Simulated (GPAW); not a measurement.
## Geometry relaxation, with input and output: P2H2 (part 2 of 3)

Continued. System: P2H2 (phosphanylidenephosphane), SMILES P=P. Method: TPSS/plane waves, RKS, scalar-relativistic datasets (GPAW 26.7.0). The geometry comes from this level: UFF from SMILES.

Geometry of the input (Å):
```
P  0.9944  0.6369  0.0048
P  -1.0034  0.6206  -0.0500
H  1.7290  -0.6147  0.0698
H  -1.7200  -0.6429  -0.0247
```

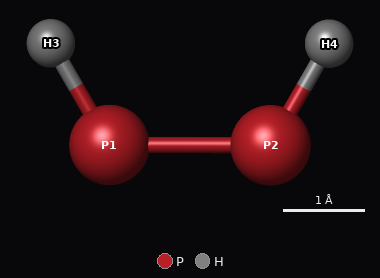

**Figure 1.** The structure as given in the input (ball-and-stick view, seen on its broad side; atoms are numbered from 1 in the order of the input).

Log, continued
```
Atoms  # Å, Bohr magnetons
|   | symbol |        x |        y |        z |    initial magnetic moments |
|---|--------|----------|----------|----------|-----------------------------|
| 0 |      P | 7.247843 | 5.783192 | 4.555567 | ( 0.0000,  0.0000,  0.0000) |
| 1 |      P | 5.183023 | 5.766300 | 4.498969 | ( 0.0000,  0.0000,  0.0000) |
| 2 |      H | 7.924060 | 4.524946 | 4.619203 | ( 0.0000,  0.0000,  0.0000) |
| 3 |      H | 4.524978 | 4.497145 | 4.526075 | ( 0.0000,  0.0000,  0.0000) |

Unit cell  # Å
| periodic |         x |         y |        z |   lengths |    angles |
|----------|-----------|-----------|----------|-----------|-----------|
|       no | 12.449001 |  0.000000 | 0.000000 | 12.449001 | 90.000000 |
|       no |  0.000000 | 10.279801 | 0.000000 | 10.279801 | 90.000000 |
|       no |  0.000000 |  0.000000 | 9.119808 |  9.119808 | 90.000000 |

Initialization done in: 2.013 s

convergence criteria:
- Maximum [total energy] change in last 3 cyles: 0.0005 eV / valence electron
- Maximum integral of absolute [dens]ity change: 0.0001 electrons / valence electron
- Maximum integral of absolute [eigenst]ate change: 4e-08 eV^2 / valence electron
maximum number of iterations: 60

SCF iterations
|iter     |     time |      energy | eigst |  dens |
|---------|----------|-------------|-------|-------|
|iter:   1| 00:01:20 |  -25.622627 | -1.33 |       |
|iter:   2| 00:01:23 |  -25.644738 | -2.65 | -1.45 |
|iter:   3| 00:01:25 |  -25.600244 | -2.13 | -1.56 |
|iter:   4| 00:01:28 |  -25.601470 | -3.68 | -1.99 |
|iter:   5| 00:01:30 |  -25.600185c| -4.07 | -2.03 |
|iter:   6| 00:01:33 |  -25.599971c| -4.36 | -2.39 |
|iter:   7| 00:01:35 |  -25.599951c| -4.57 | -2.72 |
|iter:   8| 00:01:37 |  -25.599937c| -5.39 | -3.01 |
|iter:   9| 00:01:40 |  -25.599939c| -6.53 | -3.43 |
|iter:  10| 00:01:42 |  -25.599938c| -6.48 | -3.58 |
|iter:  11| 00:01:45 |  -25.599938c| -7.51c| -4.06c|

Converged in 11 steps
SCF loop duration: 25.026 s (2.275 s/step)
Energy contributions relative to reference atoms: (reference = -18630.807642)

Energy contributions:
  Kinetic:          12.323656
  Coulomb:         -14.944608
  Zero:             -0.076214
  External:          0.000000
  Xc:              -22.902772
  Entropy:           0.000000
  Spinorbit:         0.000000
  ----------------------------
  Free energy:     -25.599938
  Extrapolated:    -25.599938

dipole moment: (0.001706, -0.280502, 0.009988)  # |e|*Ang

Fermi level: -4.997
Eigenvalues  # (at kpt = [0.000, 0.000, 0.000])
| band index |      eig [eV] | occ [0-2] |
|------------|---------------|-----------|
|          0 |       -16.793 |     2.000 |
|          1 |       -13.730 |     2.000 |
|          2 |       -10.199 |     2.000 |
|          3 |        -6.579 |     2.000 |
|          4 |        -6.576 |     2.000 |
|          5 |        -6.517 |     2.000 |
|          6 |        -3.477 |     0.000 |
|          7 |        -0.650 |     0.000 |
|          8 |        -0.354 |     0.000 |
|          9 |        -0.143 |     0.000 |

Gap: 3.040 eV
Transition (v -> c):
  (s=0, k=0, n=5, [0.00, 0.00, 0.00]) -> (s=0, k=0, n=6, [0.00, 0.00, 0.00])
No difference between direct/indirect transitions
vacuum-level: 0.382  # V

Forces  # eV/Ang
|        x |        y |        z |
|----------|----------|----------|
| -0.49734 |  0.39489 | -0.02797 |  # P    0
|  0.49172 |  0.40305 | -0.00068 |  # P    1
| -0.54955 | -0.39840 | -0.00129 |  # H    2
|  0.55507 | -0.38927 |  0.02997 |  # H    3

Force computation time: 0.338  # s
BFGSLineSearch:    1[  2] 00:01:45      -25.599938       0.6788
       .------------------------------.
      /|                              |
     / |                              |
    /  |                              |
   /   |                              |
  /    |                              |
 *     |                              |
 |     |                              |
 |     |         P    P               |
 |     |       H       H              |
 |     |                              |
 |     .------------------------------.
 |    /                              /
 |   /                              /
 |  /                              /
 | /                              /
 |/                              /
 *------------------------------*

Atoms  # Å, Bohr magnetons
|   | symbol |        x |        y |        z |    initial magnetic moments |
|---|--------|----------|----------|----------|-----------------------------|
| 0 |      P | 7.253693 | 5.828033 | 4.554109 | ( 0.0000,  0.0000,  0.0000) |
| 1 |      P | 5.176553 | 5.811045 | 4.497198 | ( 0.0000,  0.0000,  0.0000) |
| 2 |      H | 7.828271 | 4.479960 | 4.618076 | ( 0.0000,  0.0000,  0.0000) |
| 3 |      H | 4.621376 | 4.453749 | 4.530398 | ( 0.0000,  0.0000,  0.0000) |

Unit cell  # Å
| periodic |         x |         y |        z |   lengths |    angles |
|----------|-----------|-----------|----------|-----------|-----------|
|       no | 12.449001 |  0.000000 | 0.000000 | 12.449001 | 90.000000 |
|       no |  0.000000 | 10.279801 | 0.000000 | 10.279801 | 90.000000 |
|       no |  0.000000 |  0.000000 | 9.119808 |  9.119808 | 90.000000 |

Initialization done in: 1.986 s

convergence criteria:
- Maximum [total energy] change in last 3 cyles: 0.0005 eV / valence electron
- Maximum integral of absolute [dens]ity change: 0.0001 electrons / valence electron
- Maximum integral of absolute [eigenst]ate change: 4e-08 eV^2 / valence electron
maximum number of iterations: 60

SCF iterations
|iter     |     time |      energy | eigst |  dens |
|---------|----------|-------------|-------|-------|
|iter:   1| 00:01:48 |  -25.680996 | -1.24 |       |
|iter:   2| 00:01:50 |  -25.744450 | -2.75 | -1.55 |
|iter:   3| 00:01:53 |  -25.719772 | -2.61 | -1.61 |
|iter:   4| 00:01:55 |  -25.719973 | -3.97 | -2.14 |
|iter:   5| 00:01:58 |  -25.719681c| -4.22 | -2.19 |
|iter:   6| 00:02:00 |  -25.719680c| -5.49 | -2.86 |
|iter:   7| 00:02:03 |  -25.719671c| -5.10 | -2.97 |
|iter:   8| 00:02:05 |  -25.719669c| -6.81 | -3.45 |
|iter:   9| 00:02:08 |  -25.719668c| -6.10 | -3.48 |
|iter:  10| 00:02:10 |  -25.719668c| -7.18 | -3.90 |
|iter:  11| 00:02:12 |  -25.719668c| -7.44c| -4.21c|

Converged in 11 steps
SCF loop duration: 25.339 s (2.304 s/step)
Energy contributions relative to reference atoms: (reference = -18630.807642)

Energy contributions:
  Kinetic:           9.695835
  Coulomb:         -13.027031
  Zero:             -0.075230
  External:          0.000000
  Xc:              -22.313242
  Entropy:           0.000000
  Spinorbit:         0.000000
  ----------------------------
  Free energy:     -25.719668
  Extrapolated:    -25.719668

dipole moment: (0.001788, -0.251162, 0.009120)  # |e|*Ang

Fermi level: -4.989
Eigenvalues  # (at kpt = [0.000, 0.000, 0.000])
| band index |      eig [eV] | occ [0-2] |
|------------|---------------|-----------|
|          0 |       -16.713 |     2.000 |
|          1 |       -13.506 |     2.000 |
|          2 |        -9.969 |     2.000 |
|          3 |        -6.710 |     2.000 |
|          4 |        -6.621 |     2.000 |
|          5 |        -6.495 |     2.000 |
|          6 |        -3.482 |     0.000 |
|          7 |        -0.837 |     0.000 |
|          8 |        -0.275 |     0.000 |
|          9 |        -0.099 |     0.000 |

Gap: 3.013 eV
Transition (v -> c):
  (s=0, k=0, n=5, [0.00, 0.00, 0.00]) -> (s=0, k=0, n=6, [0.00, 0.00, 0.00])
No difference between direct/indirect transitions
vacuum-level: 0.384  # V

Forces  # eV/Ang
|        x |        y |        z |
|----------|----------|----------|
| -0.44588 | -0.37714 |  0.00075 |  # P    0
|  0.45107 | -0.36974 |  0.02596 |  # P    1
| -0.69887 |  0.36441 | -0.03328 |  # H    2
|  0.69383 |  0.37496 |  0.00642 |  # H    3

Force computation time: 0.336  # s
BFGSLineSearch:    2[  3] 00:02:13      -25.719668       0.7889
       .------------------------------.
      /|                              |
     / |                              |
    /  |                              |
   /   |                              |
  /    |                              |
 *     |                              |
 |     |                              |
 |     |         P    P               |
 |     |        H      H              |
 |     |                              |
 |     .------------------------------.
 |    /                              /
 |   /                              /
 |  /                              /
 | /                              /
 |/                              /
 *------------------------------*

Atoms  # Å, Bohr magnetons
|   | symbol |        x |        y |        z |    initial magnetic moments |
|---|--------|----------|----------|----------|-----------------------------|
| 0 |      P | 7.240583 | 5.857149 | 4.552646 | ( 0.0000,  0.0000,  0.0000) |
| 1 |      P | 5.189263 | 5.840384 | 4.496532 | ( 0.0000,  0.0000,  0.0000) |
| 2 |      H | 7.630635 | 4.449641 | 4.613486 | ( 0.0000,  0.0000,  0.0000) |
| 3 |      H | 4.819407 | 4.426622 | 4.537048 | ( 0.0000,  0.0000,  0.0000) |

Unit cell  # Å
| periodic |         x |         y |        z |   lengths |    angles |
|----------|-----------|-----------|----------|-----------|-----------|
|       no | 12.449001 |  0.000000 | 0.000000 | 12.449001 | 90.000000 |
|       no |  0.000000 | 10.279801 | 0.000000 | 10.279801 | 90.000000 |
|       no |  0.000000 |  0.000000 | 9.119808 |  9.119808 | 90.000000 |

Initialization done in: 2.010 s

convergence criteria:
- Maximum [total energy] change in last 3 cyles: 0.0005 eV / valence electron
- Maximum integral of absolute [dens]ity change: 0.0001 electrons / valence electron
- Maximum integral of absolute [eigenst]ate change: 4e-08 eV^2 / valence electron
maximum number of iterations: 60

SCF iterations
|iter     |     time |      energy | eigst |  dens |
|---------|----------|-------------|-------|-------|
|iter:   1| 00:02:15 |  -25.804074 | -0.99 |       |
|iter:   2| 00:02:18 |  -25.926808 | -2.54 | -1.36 |
|iter:   3| 00:02:21 |  -25.893685 | -1.90 | -1.42 |
|iter:   4| 00:02:23 |  -25.891973 | -3.73 | -1.92 |
|iter:   5| 00:02:25 |  -25.891018c| -3.18 | -1.99 |
|iter:   6| 00:02:28 |  -25.890875c| -4.55 | -2.47 |
|iter:   7| 00:02:30 |  -25.890912c| -5.00 | -2.75 |
|iter:   8| 00:02:33 |  -25.890915c| -6.28 | -3.32 |
|iter:   9| 00:02:35 |  -25.890911c| -5.91 | -3.48 |
|iter:  10| 00:02:38 |  -25.890910c| -7.70c| -4.05c|

Converged in 10 steps
SCF loop duration: 23.034 s (2.303 s/step)
Energy contributions relative to reference atoms: (reference = -18630.807642)

Energy contributions:
  Kinetic:          11.915077
  Coulomb:         -14.928872
  Zero:             -0.078399
  External:          0.000000
  Xc:              -22.798716
  Entropy:           0.000000
  Spinorbit:         0.000000
  ----------------------------
  Free energy:     -25.890910
  Extrapolated:    -25.890910

dipole moment: (0.002154, -0.231973, 0.008787)  # |e|*Ang

Fermi level: -4.972
Eigenvalues  # (at kpt = [0.000, 0.000, 0.000])
| band index |      eig [eV] | occ [0-2] |
|------------|---------------|-----------|
|          0 |       -16.853 |     2.000 |
|          1 |       -13.333 |     2.000 |
|          2 |        -9.892 |     2.000 |
|          3 |        -6.773 |     2.000 |
|          4 |        -6.701 |     2.000 |
|          5 |        -6.548 |     2.000 |
|          6 |        -3.395 |     0.000 |
|          7 |        -0.903 |     0.000 |
|          8 |        -0.057 |     0.000 |
|          9 |        -0.038 |     0.000 |

Gap: 3.153 eV
Transition (v -> c):
  (s=0, k=0, n=5, [0.00, 0.00, 0.00]) -> (s=0, k=0, n=6, [0.00, 0.00, 0.00])
No difference between direct/indirect transitions
vacuum-level: 0.385  # V

Forces  # eV/Ang
|        x |        y |        z |
|----------|----------|----------|
| -0.03769 | -0.51007 |  0.01645 |  # P    0
|  0.04426 | -0.51050 |  0.02004 |  # P    1
| -0.38415 |  0.51220 | -0.02918 |  # H    2
|  0.37708 |  0.52083 | -0.00805 |  # H    3

Force computation time: 0.408  # s
BFGSLineSearch:    3[  4] 00:02:38      -25.890910       0.6431
       .------------------------------.
      /|                              |
     / |                              |
    /  |                              |
   /   |                              |
  /    |                              |
 *     |                              |
 |     |                              |
 |     |         P    P               |
 |     |        H     H               |
 |     |                              |
 |     .------------------------------.
 |    /                              /
 |   /                              /
 |  /                              /
 | /                              /
 |/                              /
 *------------------------------*

Atoms  # Å, Bohr magnetons
|   | symbol |        x |        y |        z |    initial magnetic moments |
|---|--------|----------|----------|----------|-----------------------------|
| 0 |      P | 7.228655 | 5.856767 | 4.552214 | ( 0.0000,  0.0000,  0.0000) |
| 1 |      P | 5.201110 | 5.840025 | 4.496964 | ( 0.0000,  0.0000,  0.0000) |
| 2 |      H | 7.498804 | 4.450719 | 4.609728 | ( 0.0000,  0.0000,  0.0000) |
| 3 |      H | 4.951218 | 4.430309 | 4.540676 | ( 0.0000,  0.0000,  0.0000) |

Unit cell  # Å
| periodic |         x |         y |        z |   lengths |    angles |
|----------|-----------|-----------|----------|-----------|-----------|
|       no | 12.449001 |  0.000000 | 0.000000 | 12.449001 | 90.000000 |
|       no |  0.000000 | 10.279801 | 0.000000 | 10.279801 | 90.000000 |
|       no |  0.000000 |  0.000000 | 9.119808 |  9.119808 | 90.000000 |

Initialization done in: 2.040 s

convergence criteria:
- Maximum [total energy] change in last 3 cyles: 0.0005 eV / valence electron
- Maximum integral of absolute [dens]ity change: 0.0001 electrons / valence electron
- Maximum integral of absolute [eigenst]ate change: 4e-08 eV^2 / valence electron
maximum number of iterations: 60

SCF iterations
|iter     |     time |      energy | eigst |  dens |
|---------|----------|-------------|-------|-------|
|iter:   1| 00:02:41 |  -25.906479 | -1.34 |       |
|iter:   2| 00:02:43 |  -25.985066 | -2.87 | -1.48 |
|iter:   3| 00:02:46 |  -25.947678 | -2.10 | -1.55 |
|iter:   4| 00:02:48 |  -25.947939 | -3.85 | -2.06 |
|iter:   5| 00:02:51 |  -25.946883c| -3.77 | -2.11 |
|iter:   6| 00:02:53 |  -25.946794c| -4.93 | -2.62 |
|iter:   7| 00:02:56 |  -25.946796c| -4.96 | -2.81 |
|iter:   8| 00:02:58 |  -25.946795c| -6.40 | -3.30 |
|iter:   9| 00:03:00 |  -25.946794c| -6.66 | -3.53 |
|iter:  10| 00:03:03 |  -25.946794c| -7.55c| -3.90 |
|iter:  11| 00:03:05 |  -25.946794c| -7.68c| -4.00c|

Converged in 11 steps
SCF loop duration: 25.066 s (2.279 s/step)
Energy contributions relative to reference atoms: (reference = -18630.807642)
```

Run time: the GPAW run behind this (4 atoms in its input) took 4.1 min of wall time on one thread of Intel Xeon 6975P-C (Granite Rapids). The host was shared with other jobs, which can slow a run.
